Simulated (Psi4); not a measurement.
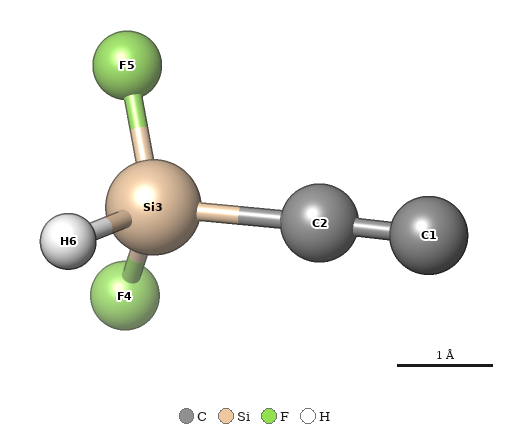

Figure 1. The structure as given in the input (ball-and-stick view, seen at a tilt; atoms are numbered from 1 in the order of the input). Bond lengths as drawn: C–C 1.21 Å, C–Si 1.81 Å, F–Si 1.58 Å and H–Si 1.47 Å.

## C2HF2Si (charge +1): energy and gradient calculation

- system: C2HF2Si, charge +1
- method: SVWN5/def2-SVPD, RKS (Psi4 1.11)

The run did not end well. The geometry is that of the parent species in another charge or spin state. The geometry comes from this level: PBE0-D4/def2-TZVP.

The input (run.py)
```python
import psi4

psi4.set_memory(1600000000)
psi4.set_num_threads(1)
psi4.set_output_file('psi4.out', False)

geom = psi4.geometry("""
1 1
C      0.858400    -2.085100     1.052200
C      0.445300    -1.082600     0.512900
Si    -0.183000     0.459200    -0.201300
F     -1.479900     0.138200    -1.044000
F      0.904100     1.043400    -1.187100
H     -0.502800     1.463000     0.821300
symmetry c1
no_reorient
no_com
""")

options = {'basis': 'def2-SVPD', 'puream': True, 'e_convergence': 1e-09, 'd_convergence': 1e-08, 'scf_type': 'pk', 'dft_radial_points': 99, 'dft_spherical_points': 590}
psi4.set_options(options)

energy_value, wavefunction = psi4.gradient("scf", dft_functional={"name": "SVWN5", "x_functionals": {"LDA_X": {}}, "c_functionals": {"LDA_C_VWN": {}}}, return_wfn=True)
print('gradient / Eh bohr^-1')
print(energy_value.np.round(6))
print(f'energy = {wavefunction.energy():.10f} Eh')
```

Run as:
```bash
python run.py
```

Log
```
Psi4 1.11 release

gradient() will perform analytic gradient computation.

   => Loading Basis Set <=

    Name: DEF2-SVPD
    Role: ORBITAL
    Keyword: BASIS

         ---------------------------------------------------------
                                   SCF
                              RKS Reference
                        1 Threads,   1525 MiB Core
         ---------------------------------------------------------

  ==> Geometry <==

    Molecular point group: c1
    Full point group: C1

    Geometry (in Angstrom), charge = 1, multiplicity = 1:

       Center              X                  Y                   Z               Mass
    ------------   -----------------  -----------------  -----------------  -----------------
         C            0.858400000000    -2.085100000000     1.052200000000    12.000000000000
         C            0.445300000000    -1.082600000000     0.512900000000    12.000000000000
         SI          -0.183000000000     0.459200000000    -0.201300000000    27.976926534650
         F           -1.479900000000     0.138200000000    -1.044000000000    18.998403162730
         F            0.904100000000     1.043400000000    -1.187100000000    18.998403162730
         H           -0.502800000000     1.463000000000     0.821300000000     1.007825032230

  Running in c1 symmetry.

  Rotational constants: A =      0.21426  B =      0.09995  C =      0.07881 [cm^-1]
  Rotational constants: A =   6423.36601  B =   2996.47575  C =   2362.53011 [MHz]
  Nuclear repulsion =  202.612225752604843

  Charge       = 1
  Multiplicity = 1
  Electrons    = 44
  Nalpha       = 22
  Nbeta        = 22

  ==> Algorithm <==

  SCF Algorithm Type is PK.
  DIIS enabled.
  MOM disabled.
  Fractional occupation disabled.
  Guess Type is SAD.
  Energy threshold   = 1.00e-09
  Density threshold  = 1.00e-08
  Integral threshold = 1.00e-12

  ==> Primary Basis <==

  Basis Set: DEF2-SVPD
    Blend: DEF2-SVPD
    Number of shells: 48
    Number of basis functions: 118
    Number of Cartesian functions: 128
    Spherical Harmonics?: true
    Max angular momentum: 2

  ==> DFT Potential <==

   => LibXC <=

    Version 7.1.2

   => Composite Functional: SVWN5 <=

    Slater exchange
    Vosko, Wilk & Nusair (VWN5)

    Deriv               =              1
    GGA                 =          FALSE
    Meta                =          FALSE

    Exchange Hybrid     =          FALSE
    MP2 Hybrid          =          FALSE

   => Exchange Functionals <=

    1.0000         XC_LDA_X

   => Correlation Functionals <=

    1.0000     XC_LDA_C_VWN

   => LibXC Density Thresholds  <==

    XC_LDA_C_VWN:  1.00E-15
    XC_LDA_X:  1.00E-15

   => Molecular Quadrature <=

    Radial Scheme          =       TREUTLER
    Pruning Scheme         =           NONE
    Nuclear Scheme         =       TREUTLER

    Blocking Scheme        =         OCTREE
    BS radius alpha        =              1
    Pruning alpha          =              1
    Radial Points          =             99
    Spherical Points       =            590
    Total Points           =         337542
    Total Blocks           =           2478
    Max Points             =            256
    Max Functions          =            116
    Weights Tolerance      =       1.00E-15

  ==> Integral Setup <==

  Using in-core PK algorithm.
   Calculation information:
      Number of atoms:                   6
      Number of AO shells:              48
      Number of primitives:             84
      Number of atomic orbitals:       128
      Number of basis functions:       118

      Integral cutoff                 1.00e-12
      Number of threads:                 1

  Performing in-core PK
  Using 49301462 doubles for integral storage.
  We computed 652945 shell quartets total.
  Whereas there are 692076 unique shell quartets.

  ==> DiskJK: Disk-Based J/K Matrices <==

    J tasked:                  Yes
    K tasked:                   No
    wK tasked:                  No
    Memory [MiB]:             1029
    Schwarz Cutoff:          1E-12

  Cached 33.3% of DFT collocation blocks in 0.081 [GiB].

  Minimum eigenvalue in the overlap matrix is 1.2767554750E-04.
  Reciprocal condition number of the overlap matrix is 1.6658118748E-05.
    Using symmetric orthogonalization.

  ==> Pre-Iterations <==

  SCF Guess: Superposition of Atomic Densities via on-the-fly atomic UHF (no occupation information).

   -------------------------
    Irrep   Nso     Nmo
   -------------------------
     A        118     118
   -------------------------
    Total     118     118
   -------------------------

  ==> Iterations <==

                        Total Energy        Delta E     RMS |[F,P]|

   @RKS iter SAD:  -562.09174883906849   -5.62092e+02   0.00000e+00
   @RKS iter   1:  -561.60300900622531    4.88740e-01   7.52285e-03 DIIS/ADIIS
   @RKS iter   2:  -558.02953475558343    3.57347e+00   2.13147e-02 DIIS/ADIIS
   @RKS iter   3:  -561.76876800763307   -3.73923e+00   4.71869e-03 DIIS/ADIIS
   @RKS iter   4:  -561.33354844051087    4.35220e-01   7.33046e-03 DIIS/ADIIS
   @RKS iter   5:  -561.78786424229213   -4.54316e-01   4.45996e-03 DIIS/ADIIS
   @RKS iter   6:  -561.93512604406453   -1.47262e-01   2.83137e-03 DIIS/ADIIS
   @RKS iter   7:  -561.91774097600376    1.73851e-02   2.50562e-03 DIIS/ADIIS
   @RKS iter   8:  -561.98604287556486   -6.83019e-02   2.62134e-03 DIIS/ADIIS
   @RKS iter   9:  -561.90964071388669    7.64022e-02   3.45895e-03 DIIS/ADIIS
[... 81 lines of further cycles ...]
   @RKS iter  91:  -562.00275875615523   -1.08067e-02   1.89595e-03 DIIS/ADIIS
   @RKS iter  92:  -562.03618752226180   -3.34288e-02   1.03614e-03 DIIS/ADIIS
   @RKS iter  93:  -561.98045539165867    5.57321e-02   1.91335e-03 DIIS/ADIIS
   @RKS iter  94:  -562.03674242341458   -5.62870e-02   1.10599e-03 DIIS/ADIIS
   @RKS iter  95:  -562.02088179694579    1.58606e-02   1.44824e-03 DIIS/ADIIS
   @RKS iter  96:  -562.02781940721763   -6.93761e-03   1.26439e-03 DIIS/ADIIS
   @RKS iter  97:  -561.97934777721537    4.84716e-02   1.86093e-03 DIIS/ADIIS
   @RKS iter  98:  -562.03490257455428   -5.55548e-02   1.06831e-03 DIIS/ADIIS
   @RKS iter  99:  -562.02278037824874    1.21222e-02   1.42142e-03 DIIS/ADIIS
   @RKS iter 100:  -561.97551021198649    4.72702e-02   2.39246e-03 DIIS/ADIIS

PsiException: Could not converge SCF iterations in 100 iterations.

  Failed to converge.
```

Standard output
```
psi4.driver.p4util.exceptions.SCFConvergenceError: Could not converge SCF iterations in 100 iterations.
```

Outcome

- outcome: not converged
- hardware: 1 thread of Intel Xeon @ 2.50GHz (Skylake/Cascade Lake), 64 GiB of memory available, shared host
- wall time: 99 s
- peak memory: 0.68 GiB

Diagnosis

The run did not converge: “psi4.driver.p4util.exceptions.SCFConvergenceError: Could not converge SCF iterations in 100 iterations.” Its last values are not results.
